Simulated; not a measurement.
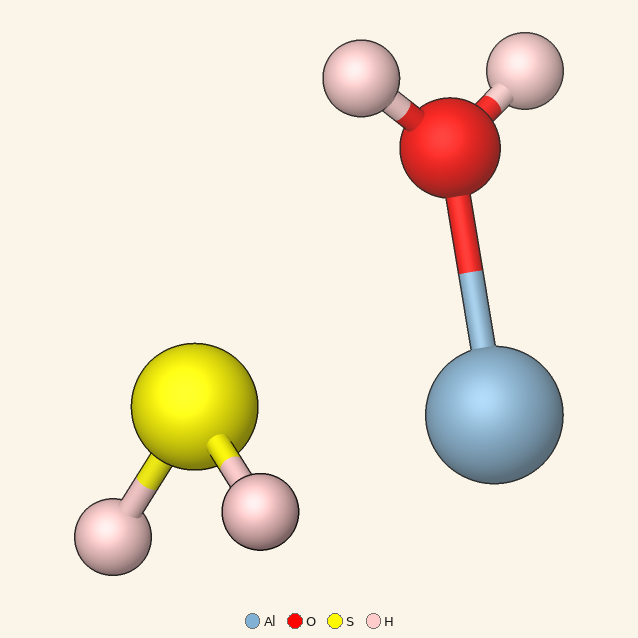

Charge +1, singlet. Computed geometry: PBE0-D4/def2-TZVP optimisation. No frequency run is at hand to confirm it as a minimum. Method: RKS B3LYP-D4/def2-TZVPP.

Question: Estimate the dispersion correction.

Answer: −19.4 kJ/mol.

The B3LYP-D4/def2-TZVPP run behind this (7 atoms in its input) took 1.8 s of wall time on 2 threads of Arm Neoverse V2. The host was shared, so the time is rough. The program was a development build.
